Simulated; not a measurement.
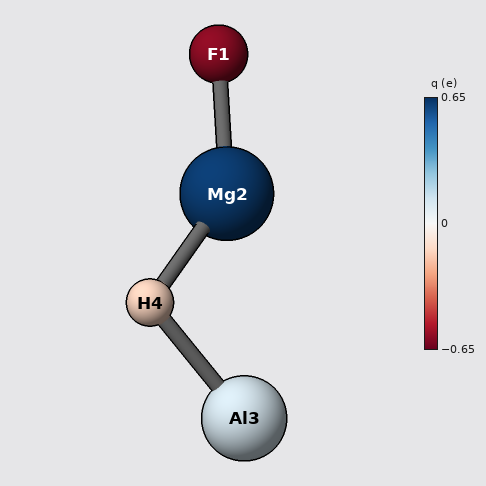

Atoms are coloured by their Mulliken charges. Charge 0, doublet. The computed structure is the end point of a PBE0-D4/def2-TZVP optimisation. No frequency run is at hand to confirm it as a minimum. Level of theory: UKS PBE0-D4/def2-TZVP.

Give the Mulliken charges atom by atom.

```
atom  value (e)
  F1      −0.58
 Mg2       0.61
 Al3       0.11
  H4      −0.14
```

Mulliken values depend strongly on the basis set and can even reverse the polarity of a bond.

Time and hardware: the PBE0-D4/def2-TZVP run behind this (4 atoms in its input) needed 9.5 s (wall time) on 2 threads of Intel Xeon Platinum 8488C. The host was shared, so the time is rough. The program was a development build.
